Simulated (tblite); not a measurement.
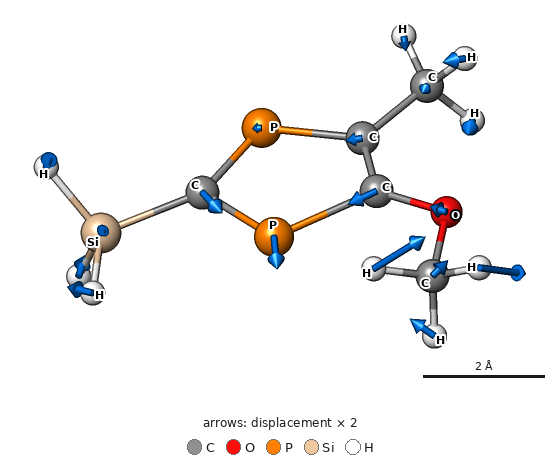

A relaxation of C$_{5}$H$_{9}$OP$_{2}$Si (charge −1). The starting structure is drawn; blue arrows show the displacements, magnified 2 times. The two geometries are superimposed by the best rigid fit.

A ball-and-stick model, seen from a free direction.

Theory: GFN2-xTB geometry optimisation, gas phase in tblite 0.8.0. 

### Atoms of which element are displaced furthest, and by how much?

Hydrogen: up to 0.63 Å, against 0.38 Å for phosphorus.

### Describe the change and its energy.

Over 82 geometry steps the energy falls by 48.3 kcal/mol. An H atom moves most after the best rigid fit: 0.63 Å. Largest moves by element: H 0.63 Å, P 0.38 Å, C 0.33 Å, O 0.17 Å, Si 0.12 Å. Among the contacts that change: P–P 2.579 → 2.967 Å, C–P 1.876 → 1.756 Å, C–P 1.629 → 1.740 Å, C–C 1.296 → 1.379 Å. Among the angles between lasting bonds that change: Si–C–P 147.2° → 122.0°, P–C–P 98.7° → 116.7°, C–P–C 110.8° → 94.1°. Among other motions, torsion angles change about C–O by about 25°.
